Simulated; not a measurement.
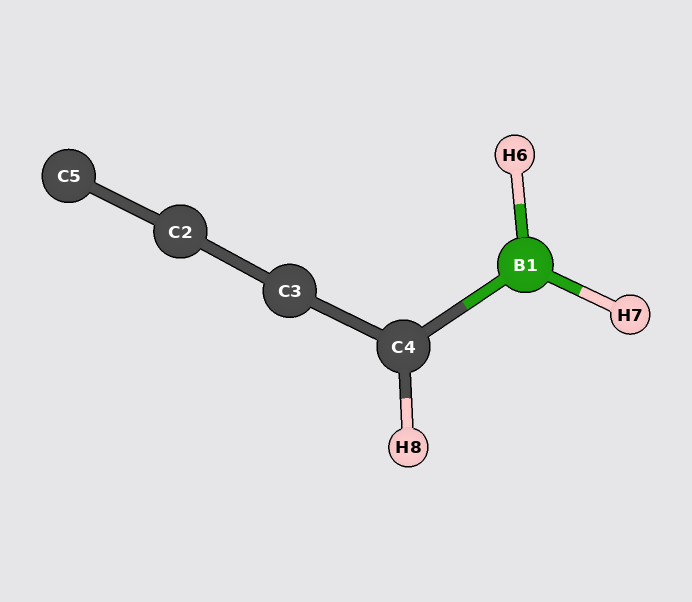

Numbered structure. The computed structure is the end point of a PBE-D4/def2-SVP optimisation. No frequency run is at hand to confirm it as a minimum.

What are the angles C4–B1–H6, C4–B1–H7, H6–B1–H7, C3–C2–C5, C2–C3–C4, B1–C4–C3, B1–C4–H8, C3–C4–H8?

```tsv
angle	degrees
C4–B1–H6	120.3
C4–B1–H7	117.8
H6–B1–H7	121.9
C3–C2–C5	177.7
C2–C3–C4	177.5
B1–C4–C3	117.3
B1–C4–H8	122.8
C3–C4–H8	119.8
```

Timing: the run behind this (8 atoms in its input) needed 33 s of wall time on 2 threads of Arm Neoverse V1. The host was shared, so the time is rough. The program was a development build.
